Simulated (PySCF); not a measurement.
Geometry relaxation of CH7FOSi

System: CH7FOSi.
Method: RKS PBE0-D4/def2-TZVP, density fitting (PySCF 2.14.0).

The geometry is a transition state displaced along its imaginary mode. The reaction was set up to form Si1–O7 and F2–H6 and to break Si1–F2 and H6–O7 (atoms counted from 1 in the order of the input); sticks are drawn by distance alone.

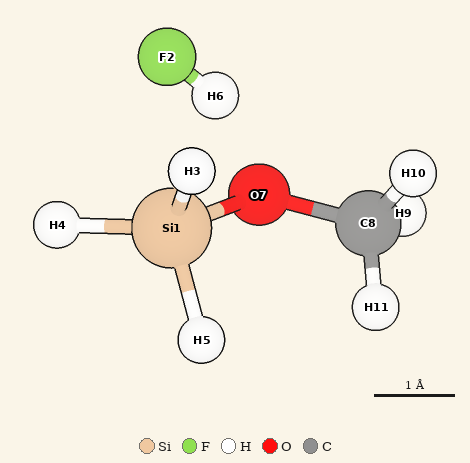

*The structure as given in the input (ball-and-stick view, seen at a tilt; atoms are numbered from 1 in the order of the input).*

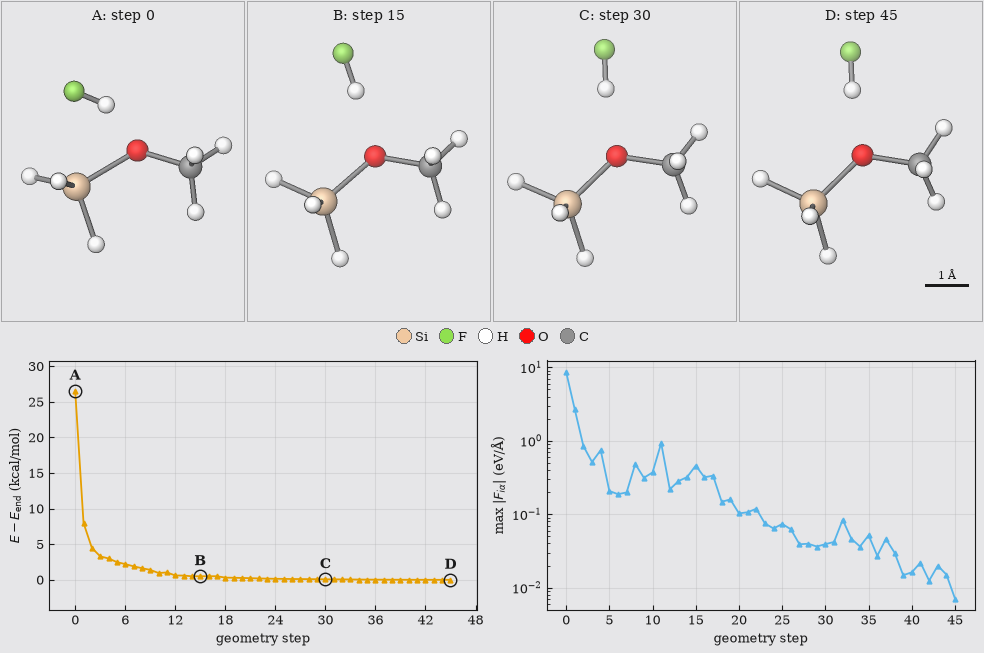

*Frames of the relaxation (ball-and-stick view, seen on its broad side) above the curves, on which the letters mark them (the first geometry is step 0 here and step 1 in the log).*

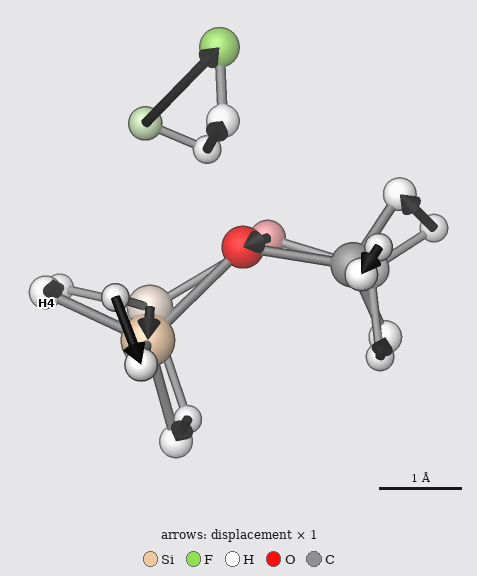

*Start (faint) and end (solid) with the displacements as black arrows, at true length (ball-and-stick view, seen on its broad side). The two geometries are laid on each other by the best rigid fit.*

The largest move after the best rigid fit is that of F2, 1.62 Å. Largest moves by element: F 1.62 Å, H 0.91 Å, O 0.44 Å, Si 0.44 Å, C 0.26 Å. Distances before and after: F2–H6 0.849 → 0.943 Å, Si1–O7 1.730 → 1.660 Å, Si1–H5 1.461 → 1.486 Å, Si1–H4 1.493 → 1.477 Å. Among the angles that change: H5–Si1–O7 99.9° → 109.5°, H4–Si1–O7 113.4° → 105.7°, H3–Si1–O7 114.3° → 109.8°. The energy falls by 26.6 kcal/mol in 45 geometry steps. Largest force component: 8.7 eV/Å at the start, 0.0071 eV/Å at the end. (Atoms are counted from 1 in the order of the input.)

These pictures come from the run below.

Input
```python
import json, numpy as np
from pyscf import gto, scf, dft, mp, cc
EV, BOHR = 27.211386245988, 0.529177210903
mol = gto.M(atom="""
Si -0.270059 1.129975 -0.541819
F -1.428470 -0.588820 -1.485212
H 0.504769 0.997544 -1.805996
H -1.574241 1.830439 -0.733428
H 0.537871 1.924755 0.380483
H -1.069740 -0.773712 -0.738609
O -0.403648 -0.336145 0.367631
C 0.709326 -0.927674 1.007033
H 0.355588 -1.676852 1.721408
H 1.370903 -1.418988 0.281864
H 1.267500 -0.160422 1.546543
""", basis="def2-tzvp", charge=0, spin=0, max_memory=8670, verbose=0)
def mean_field(mol, dm=None):
    mf = dft.RKS(mol, xc="pbe0").density_fit()
    mf.conv_tol = 1e-9; mf.grids.level = 4
    mf.kernel(dm0=dm)
    if not mf.converged: mf = mf.newton().run(mf.mo_coeff, mf.mo_occ)
    assert mf.converged
    return mf
def d4(mol):
    from pyscf.dispersion.dftd4 import DFTD4Dispersion
    real = gto.M(atom=[(mol.atom_pure_symbol(i), mol.atom_coord(i)) for i in range(11)], unit='B', charge=mol.charge, spin=None, basis='def2-svp', verbose=0)
    r = DFTD4Dispersion(real, xc="pbe0", atm=True).get_dispersion(grad=True); return r["energy"], r["gradient"]
def energy_and_gradient(mol, dm=None):
    mf = mean_field(mol, dm); e, g = d4(mol)
    return mf, (mf.e_tot + e) * EV, (mf.nuc_grad_method().kernel()[:11] + g) * EV / BOHR
out = {}
# rational-function steps on a BFGS-updated Hessian; the first Hessian (eV/A^2) comes from GFN2-xTB
H = np.load("h0.npy"); x = mol.atom_coords(unit="A").ravel(); dm = old = None; trust = 0.2; steps = []
for it in range(90):
    mol.set_geom_(x.reshape(-1, 3), unit="A"); mf, e, g = energy_and_gradient(mol, dm); g = g.ravel(); dm = mf.make_rdm1()
    print(f"relax step {it + 1}: E = {e:.6f} eV, largest force component {abs(g).max():.4f} eV/A", flush=True); steps.append([e, x.reshape(-1, 3).tolist(), (-g).reshape(-1, 3).tolist()])
    if abs(g).max() < 0.008: out['converged'] = True; break
    if old is not None:
        s, z = x - old[0], g - old[1]
        if s @ z > 1e-8: H = H + np.outer(z, z) / (s @ z) - np.outer(H @ s, H @ s) / (s @ H @ s)
        trust = max(0.03, trust / 2) if e > old[2] + 1e-4 else min(0.35, trust * 1.3)
    w, V = np.linalg.eigh(H); w = np.maximum(abs(w), 0.08); f = V.T @ g; M = np.diag(np.append(w, 0.0)); M[-1, :-1] = M[:-1, -1] = f
    dx = V @ (-f / (w - np.linalg.eigvalsh(M)[0])); big = np.linalg.norm(dx.reshape(-1, 3), axis=1).max(); dx *= min(1, trust / big)
    old = (x, g, e); x = x + dx
out.update(energy=e, forces=steps[-1][2], positions=steps[-1][1], steps=steps)
out['s2'] = mf.spin_square()[0]; out['nelec'] = mol.nelec
print(f"Total energy {out['energy']:.6f} eV, <S^2> {out['s2']:.4f}")
json.dump(out, open("out.json", "w"), default=float)
```

Command:
```bash
OMP_NUM_THREADS=4 python run.py
```

Output
```
relax step 1: E = -13785.725620 eV, largest force component 8.6719 eV/A
relax step 2: E = -13786.531190 eV, largest force component 2.6764 eV/A
relax step 3: E = -13786.682853 eV, largest force component 0.8465 eV/A
relax step 4: E = -13786.734278 eV, largest force component 0.5135 eV/A
relax step 5: E = -13786.747230 eV, largest force component 0.7445 eV/A
relax step 6: E = -13786.769347 eV, largest force component 0.2074 eV/A
relax step 7: E = -13786.781579 eV, largest force component 0.1872 eV/A
relax step 8: E = -13786.795050 eV, largest force component 0.1980 eV/A
relax step 9: E = -13786.806457 eV, largest force component 0.4826 eV/A
relax step 10: E = -13786.816759 eV, largest force component 0.3131 eV/A
relax step 11: E = -13786.835866 eV, largest force component 0.3706 eV/A
relax step 12: E = -13786.832333 eV, largest force component 0.9265 eV/A
relax step 13: E = -13786.850884 eV, largest force component 0.2184 eV/A
relax step 14: E = -13786.851416 eV, largest force component 0.2822 eV/A
relax step 15: E = -13786.855707 eV, largest force component 0.3207 eV/A
relax step 16: E = -13786.855627 eV, largest force component 0.4594 eV/A
relax step 17: E = -13786.855450 eV, largest force component 0.3182 eV/A
relax step 18: E = -13786.855442 eV, largest force component 0.3346 eV/A
relax step 19: E = -13786.863962 eV, largest force component 0.1476 eV/A
relax step 20: E = -13786.864741 eV, largest force component 0.1590 eV/A
relax step 21: E = -13786.865871 eV, largest force component 0.1026 eV/A
relax step 22: E = -13786.867326 eV, largest force component 0.1063 eV/A
relax step 23: E = -13786.868747 eV, largest force component 0.1187 eV/A
relax step 24: E = -13786.870029 eV, largest force component 0.0749 eV/A
relax step 25: E = -13786.871022 eV, largest force component 0.0639 eV/A
relax step 26: E = -13786.871635 eV, largest force component 0.0737 eV/A
relax step 27: E = -13786.872359 eV, largest force component 0.0624 eV/A
relax step 28: E = -13786.872671 eV, largest force component 0.0390 eV/A
relax step 29: E = -13786.873065 eV, largest force component 0.0396 eV/A
relax step 30: E = -13786.873579 eV, largest force component 0.0363 eV/A
relax step 31: E = -13786.874038 eV, largest force component 0.0391 eV/A
relax step 32: E = -13786.874382 eV, largest force component 0.0419 eV/A
relax step 33: E = -13786.874601 eV, largest force component 0.0842 eV/A
relax step 34: E = -13786.875085 eV, largest force component 0.0463 eV/A
relax step 35: E = -13786.875577 eV, largest force component 0.0363 eV/A
relax step 36: E = -13786.875968 eV, largest force component 0.0516 eV/A
relax step 37: E = -13786.876257 eV, largest force component 0.0272 eV/A
relax step 38: E = -13786.876427 eV, largest force component 0.0461 eV/A
relax step 39: E = -13786.876626 eV, largest force component 0.0299 eV/A
relax step 40: E = -13786.876816 eV, largest force component 0.0148 eV/A
relax step 41: E = -13786.876970 eV, largest force component 0.0162 eV/A
relax step 42: E = -13786.877081 eV, largest force component 0.0219 eV/A
relax step 43: E = -13786.877157 eV, largest force component 0.0125 eV/A
relax step 44: E = -13786.877218 eV, largest force component 0.0199 eV/A
relax step 45: E = -13786.877291 eV, largest force component 0.0151 eV/A
relax step 46: E = -13786.877361 eV, largest force component 0.0071 eV/A
Total energy -13786.877361 eV, <S^2> 0.0000
```

Trajectory as extended XYZ (Å, eV, eV/Å), 10 of the 46 frames kept, from step=1 to step=46
```
11
Properties=species:S:1:pos:R:3:forces:R:3 step=1 energy=-13785.72562
Si   -0.2701    1.1300   -0.5418    0.0827  -0.0215   0.3890
F    -1.4285   -0.5888   -1.4852   -4.4062   1.2956  -8.6719
H     0.5048    0.9975   -1.8060   -0.0575  -0.0531   0.1632
H    -1.5742    1.8304   -0.7334    0.2317  -0.2610   0.1267
H     0.5379    1.9248    0.3805    0.3480   0.4179   0.3025
H    -1.0697   -0.7737   -0.7386    2.6999  -2.6634   6.4782
O    -0.4036   -0.3361    0.3676    0.9996   1.0070   1.1112
C     0.7093   -0.9277    1.0070    0.0468   0.1464   0.0628
H     0.3556   -1.6769    1.7214   -0.0509   0.1050  -0.0888
H     1.3709   -1.4190    0.2819   -0.0524   0.0768   0.0500
H     1.2675   -0.1604    1.5465    0.1581  -0.0495   0.0765
11
Properties=species:S:1:pos:R:3:forces:R:3 step=6 energy=-13786.76935
Si   -0.0867    1.2475   -0.4159   -0.0341  -0.0777   0.1304
F    -1.8238   -0.8497   -1.7135    0.0051  -0.2074   0.1739
H     0.6323    1.0825   -1.6982    0.0676   0.0160  -0.0547
H    -1.4082    1.8739   -0.6201   -0.0136  -0.0413   0.0085
H     0.7329    2.0541    0.5201    0.0882   0.0804   0.0257
H    -1.4038   -0.9659   -0.8784    0.0005   0.2057  -0.1723
O    -0.3315   -0.2312    0.3200    0.0076  -0.0731  -0.0488
C     0.7211   -0.9143    0.9843   -0.0797   0.1075   0.1008
H     0.2783   -1.6469    1.6652    0.0375   0.0796  -0.0707
H     1.3687   -1.4366    0.2742   -0.0171   0.0173  -0.0435
H     1.3294   -0.2106    1.5687   -0.0619  -0.1074  -0.0495
11
Properties=species:S:1:pos:R:3:forces:R:3 step=11 energy=-13786.83587
Si    0.0513    1.3690   -0.2384    0.1364   0.2977  -0.0851
F    -1.9341   -0.9755   -1.7075   -0.1349  -0.0923  -0.2027
H     0.9976    1.3026   -1.3802    0.0457   0.0338  -0.0087
H    -1.2058    2.0312   -0.6417   -0.0189  -0.0097   0.0256
H     0.7048    2.0763    0.8975   -0.0215  -0.0254  -0.0252
H    -1.4085   -0.7883   -0.9579    0.1575   0.0635   0.2791
O    -0.3557   -0.1592    0.2411   -0.0074  -0.3706   0.0571
C     0.6067   -1.0331    0.8219   -0.1800   0.1530  -0.0895
H     0.0744   -1.8214    1.3441   -0.0832  -0.1164   0.0707
H     1.2507   -1.4777    0.0649    0.0280  -0.0397  -0.1917
H     1.2325   -0.4978    1.5334    0.0781   0.1061   0.1696
11
Properties=species:S:1:pos:R:3:forces:R:3 step=16 energy=-13786.85563
Si    0.1494    1.4260   -0.1847    0.0601  -0.0886   0.1925
F    -1.9643   -1.0721   -1.6130    0.1032   0.0667   0.1727
H     1.2298    1.4120   -1.2151   -0.0829  -0.0187   0.1166
H    -1.0522    2.1241   -0.6828   -0.0022   0.0232  -0.0007
H     0.6720    2.0460    1.0794   -0.0781  -0.1150  -0.2436
H    -1.4209   -0.7358   -0.9108   -0.1230  -0.1184  -0.1888
O    -0.3589   -0.1298    0.1591   -0.0642   0.4594  -0.1214
C     0.5272   -1.0763    0.7197    0.0875  -0.1782   0.0339
H    -0.0644   -1.9042    1.1190    0.0794   0.0496  -0.0751
H     1.2150   -1.4499   -0.0469   -0.0105  -0.0510   0.1053
H     1.1006   -0.6300    1.5380    0.0306  -0.0293   0.0085
11
Properties=species:S:1:pos:R:3:forces:R:3 step=21 energy=-13786.86587
Si    0.1848    1.4449   -0.1681    0.0040  -0.1026   0.0158
F    -2.0356   -1.0962   -1.5332    0.0307   0.0057   0.0816
H     1.2617    1.4039   -1.1887    0.0240  -0.0017  -0.0174
H    -0.9896    2.1877   -0.6621   -0.0436   0.0174  -0.0077
H     0.7269    2.0429    1.0788   -0.0023  -0.0090   0.0193
H    -1.4718   -0.7354   -0.8656   -0.0390  -0.0083  -0.0941
O    -0.3572   -0.0966    0.1555    0.0273   0.0547   0.0147
C     0.5131   -1.0909    0.6778    0.0700   0.0634   0.0167
H    -0.0935   -1.9131    1.0552   -0.0351  -0.0048  -0.0079
H     1.1801   -1.4696   -0.1033   -0.0091   0.0245   0.0375
H     1.1109   -0.6874    1.5037   -0.0275  -0.0393  -0.0586
11
Properties=species:S:1:pos:R:3:forces:R:3 step=26 energy=-13786.87163
Si    0.2307    1.4762   -0.1067   -0.0002   0.0101  -0.0136
F    -2.1549   -1.1379   -1.4114   -0.0657  -0.0376  -0.0507
H     1.3448    1.4822   -1.0873    0.0261   0.0101  -0.0228
H    -0.9153    2.2712   -0.5907   -0.0231   0.0091  -0.0147
H     0.7303    1.9812    1.1955    0.0219   0.0176   0.0423
H    -1.5344   -0.6998   -0.8560    0.0637   0.0326   0.0594
O    -0.3416   -0.0684    0.0953    0.0130  -0.0737   0.0149
C     0.4994   -1.1069    0.5803   -0.0186   0.0306   0.0252
H    -0.1297   -1.9537    0.8507   -0.0251  -0.0125  -0.0066
H     1.2089   -1.4225   -0.1884    0.0198   0.0057  -0.0271
H     1.0508   -0.7801    1.4675   -0.0116   0.0080  -0.0059
11
Properties=species:S:1:pos:R:3:forces:R:3 step=31 energy=-13786.87404
Si    0.2548    1.4881   -0.0894   -0.0162  -0.0146   0.0000
F    -2.2207   -1.1826   -1.2939   -0.0130   0.0055  -0.0038
H     1.3925    1.5539   -1.0424    0.0086  -0.0007  -0.0027
H    -0.8919    2.2870   -0.5702    0.0037   0.0030  -0.0001
H     0.7179    1.9431    1.2477   -0.0028  -0.0009  -0.0046
H    -1.5578   -0.7072   -0.8211    0.0058  -0.0070   0.0041
O    -0.3057   -0.0703    0.0310   -0.0108   0.0386  -0.0077
C     0.5072   -1.1206    0.5317    0.0325   0.0097  -0.0349
H    -0.1321   -1.9834    0.7092   -0.0196  -0.0391   0.0106
H     1.2792   -1.3931   -0.1937    0.0011   0.0072   0.0037
H     0.9822   -0.8284    1.4718    0.0111  -0.0020   0.0356
11
Properties=species:S:1:pos:R:3:forces:R:3 step=36 energy=-13786.87597
Si    0.2603    1.4813   -0.1173   -0.0039   0.0006  -0.0288
F    -2.3117   -1.1754   -1.1693    0.0514   0.0353   0.0306
H     1.4160    1.5538   -1.0507   -0.0147  -0.0014   0.0141
H    -0.8860    2.2676   -0.6207    0.0110  -0.0057   0.0015
H     0.6955    1.9460    1.2252   -0.0009   0.0032   0.0046
H    -1.5974   -0.7154   -0.7574   -0.0516  -0.0318  -0.0274
O    -0.2834   -0.0835   -0.0027    0.0114   0.0020   0.0079
C     0.5395   -1.1172    0.5180    0.0068  -0.0195  -0.0086
H    -0.0712   -2.0139    0.6222   -0.0020   0.0083  -0.0040
H     1.3717   -1.3311   -0.1594   -0.0074   0.0109   0.0036
H     0.9350   -0.8402    1.4996    0.0006  -0.0022   0.0064
11
Properties=species:S:1:pos:R:3:forces:R:3 step=41 energy=-13786.87697
Si    0.2589    1.4758   -0.1425   -0.0015  -0.0057   0.0002
F    -2.3672   -1.1515   -1.0689    0.0148   0.0061   0.0125
H     1.4351    1.5412   -1.0485   -0.0006  -0.0019  -0.0022
H    -0.8855    2.2339   -0.6897    0.0024  -0.0003  -0.0004
H     0.6566    1.9794    1.1978   -0.0019   0.0014   0.0030
H    -1.6236   -0.7114   -0.6906   -0.0162  -0.0056  -0.0128
O    -0.2661   -0.0935   -0.0077    0.0006   0.0090   0.0030
C     0.5675   -1.1189    0.5111    0.0100   0.0108  -0.0043
H    -0.0227   -2.0325    0.5721   -0.0044  -0.0098   0.0017
H     1.4248   -1.2919   -0.1459    0.0033  -0.0017  -0.0018
H     0.9265   -0.8587    1.5113   -0.0058  -0.0022   0.0012
11
Properties=species:S:1:pos:R:3:forces:R:3 step=46 energy=-13786.87736
Si    0.2773    1.4767   -0.1480    0.0042  -0.0039   0.0019
F    -2.4004   -1.1463   -0.9961    0.0043   0.0014   0.0035
H     1.4732    1.5320   -1.0287    0.0012   0.0006   0.0001
H    -0.8506    2.2385   -0.7229   -0.0049   0.0017  -0.0013
H     0.6469    1.9850    1.1988   -0.0002  -0.0013  -0.0013
H    -1.6419   -0.7014   -0.6558   -0.0046   0.0002  -0.0022
O    -0.2562   -0.0902   -0.0224    0.0035   0.0025  -0.0001
C     0.5709   -1.1220    0.4947   -0.0037  -0.0071  -0.0016
H    -0.0146   -2.0409    0.5176    0.0054   0.0017  -0.0027
H     1.4476   -1.2734   -0.1421   -0.0041   0.0010   0.0039
H     0.8990   -0.8842    1.5109   -0.0004   0.0031   0.0000
```

Summary

```json
{"quantity": "outcome", "value": "converged"}
{"quantity": "total energy", "value": "−13786.8774 eV"}
{"quantity": "largest force (length of the vector) at the end", "value": "0.008 eV/Å"}
{"quantity": "hardware", "value": "4 threads of Arm Neoverse V1, 23 GiB of memory available, shared host"}
{"quantity": "wall time", "value": "8.6 min (CPU time 32 min)"}
{"quantity": "peak memory", "value": "1.6 GiB"}
```
